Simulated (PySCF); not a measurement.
**NMR shielding calculation, with input and output: CH9O2PSi2**

- system: CH9O2PSi2
- method: GIAO PBE0/pcSseg-1 NMR shielding, non-relativistic, gas phase (PySCF 2.14.0)

The geometry comes from this level: GFN2-xTB, NEB image 4 of 0 to 8. It belongs to a series of runs on one base structure; here: NEB image 4 of 0 to 8. Figures and captions count atoms from 1; the log counts them from 0 in places.

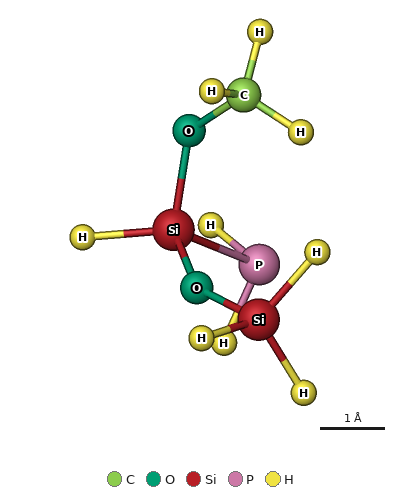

*The structure as given in the input (ball-and-stick view, seen at an oblique angle).*

Bond lengths as drawn: C–H 1.09 Å, C–O 1.40 Å, H–P 1.38 Å, H–Si 1.45 to 1.47 Å, O–Si 1.62 Å and P–Si 2.24 Å.

### Summary

```csv
quantity,value
outcome,converged
total energy,−1113.762793 hartree
HOMO,−7.26 eV
LUMO,0.06 eV
dipole moment,1.10 D
"isotropic shielding, C",133.6 ppm
"isotropic shielding, O",284.5 to 299.3 ppm
"isotropic shielding, Si",366.1 to 389.1 ppm
"isotropic shielding, P",604.2 ppm
"isotropic shielding, H",26.2 to 30.7 ppm
hardware,"1 CPU thread, shared host"
wall time,46 s
peak memory,0.78 GiB
```

### Input file
```
{"job": {"kind": "nmr", "xc": "PBE0", "basis": "pcSseg-1", "pop": false}, "charge": 0, "multiplicity": 1}
C      1.528500     1.455100     0.261600
O      1.595000     0.267800    -0.476400
Si     0.411600    -0.809500    -0.744800
P      0.599000    -2.390300     0.828400
O     -1.052000    -0.120400    -0.614700
Si    -2.178500     0.754400     0.154200
H      1.166300     2.264100    -0.377700
H      0.858100     1.356600     1.116600
H      2.532200     1.689600     0.616700
H      0.537500    -1.142100    -2.155000
H     -0.287700    -3.288400     0.260400
H      1.698800    -2.995100     0.243900
H     -2.868600     1.461500    -0.919600
H     -1.531300     1.697900     1.069700
H     -3.013300    -0.193200     0.887500
```

The first line tells a small driver script what to run in PySCF; the rest is the geometry in Å.

Launched with:
```bash
OMP_NUM_THREADS=1 python <driver script> task.json out
```

### The program's output
```
coarse grid: 13712 points
cycle   1  E = -1113.5514876725  dE =  6.068e-01  |g| = 9.486e-01  |ddm| = 3.462e+00
cycle   2  E = -1113.2990862431  dE =  2.524e-01  |g| = 1.496e+00  |ddm| = 2.083e+00
cycle   3  E = -1113.7064591332  dE = -4.074e-01  |g| = 8.397e-02  |ddm| = 1.480e+00
cycle   4  E = -1113.7076184269  dE = -1.159e-03  |g| = 4.620e-02  |ddm| = 1.352e-01
cycle   5  E = -1113.7080412861  dE = -4.229e-04  |g| = 1.401e-02  |ddm| = 5.265e-02
cycle   6  E = -1113.7080724211  dE = -3.114e-05  |g| = 3.770e-03  |ddm| = 1.310e-02
cycle   7  E = -1113.7080751745  dE = -2.753e-06  |g| = 4.928e-04  |ddm| = 4.371e-03
final grid: 117752 points
cycle   8  E = -1113.7627742064  dE = -1.618e-05  |g| = 1.045e-02  |ddm| = 2.058e-02
cycle   9  E = -1113.7627557539  dE =  1.845e-05  |g| = 1.475e-02  |ddm| = 1.562e-02
cycle  10  E = -1113.7627928609  dE = -3.711e-05  |g| = 1.091e-03  |ddm| = 9.921e-03
cycle  11  E = -1113.7627931259  dE = -2.650e-07  |g| = 1.150e-04  |ddm| = 1.111e-03
cycle  12  E = -1113.7627931284  dE = -2.524e-09  |g| = 4.684e-05  |ddm| = 1.124e-04
cycle  13  E = -1113.7627931287  dE = -3.204e-10  |g| = 2.132e-05  |ddm| = 5.081e-05
```

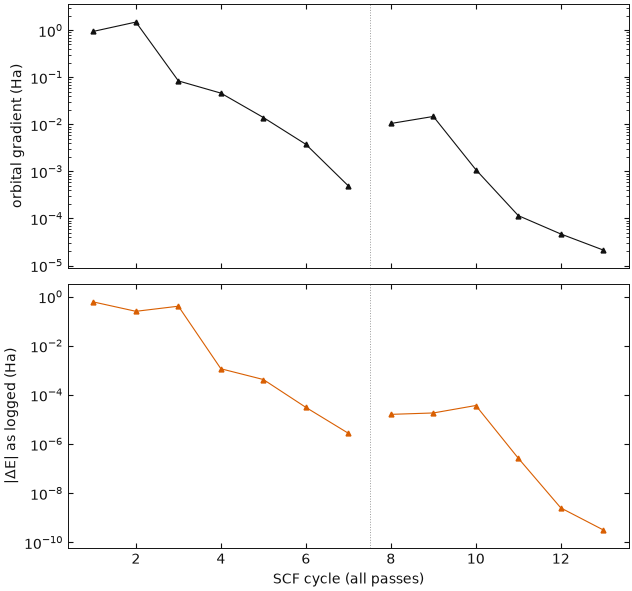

*Convergence of the self-consistent field: orbital gradient and size of the energy change against the SCF cycle. The dotted line marks the change from a coarse to the final integration grid.*

The first 7 cycles use a coarse grid, the final grid takes over at cycle 8, and the field converges after 13 cycles in all.

```
converged SCF energy = -1113.7627931287

GIAO shielding tensors (ppm)
atom      isotropic    diamagn.    paramagn.     s11        s22        s33       span
  0 C      133.563     245.622    -112.059    107.561    113.739    179.389     71.828
  1 O      299.256     398.257     -99.001    232.889    300.373    364.507    131.619
  2 Si     366.052     881.086    -515.033    345.374    359.326    393.456     48.082
  3 P      604.234     968.955    -364.721    544.460    624.521    643.721     99.261
  4 O      284.479     401.589    -117.110    209.895    302.319    341.223    131.329
  5 Si     389.050     880.366    -491.316    350.731    356.154    460.264    109.533
  6 H       27.719      30.185      -2.467     23.985     25.121     34.051     10.066
  7 H       27.684      32.250      -4.566     23.655     26.503     32.894      9.239
  8 H       27.727      28.567      -0.840     23.447     25.597     34.136     10.689
  9 H       26.196      29.940      -3.745     22.697     23.529     32.361      9.664
 10 H       30.682      30.561       0.121     25.428     27.880     38.738     13.310
 11 H       30.673      30.091       0.582     25.483     27.676     38.862     13.379
 12 H       26.509      29.189      -2.680     22.915     24.605     32.008      9.092
 13 H       26.300      30.787      -4.488     22.471     26.137     30.291      7.820
 14 H       26.492      29.616      -3.124     22.821     25.119     31.535      8.713
```

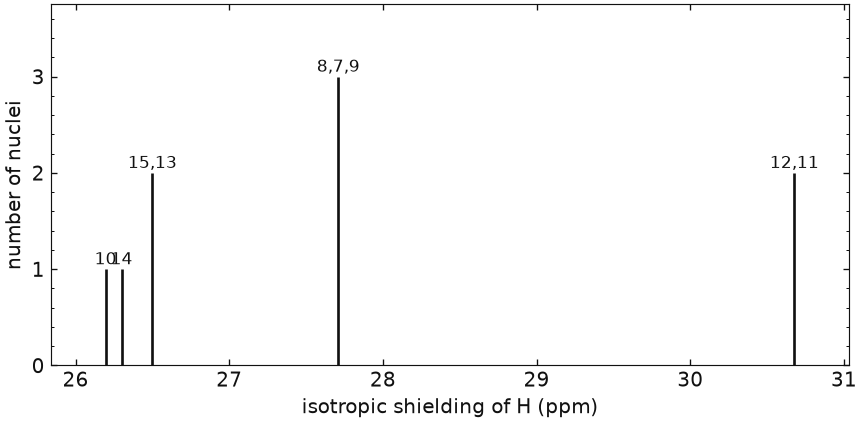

*Isotropic shieldings of the hydrogen nuclei in this fixed geometry, labelled by atom number; shielding grows to the right, so chemical shift grows to the left.*

The least shielded is H10 (26.2 ppm), the most shielded H11 (30.7 ppm).

Hardware used: one thread of AMD EPYC. The machine was shared with other jobs.
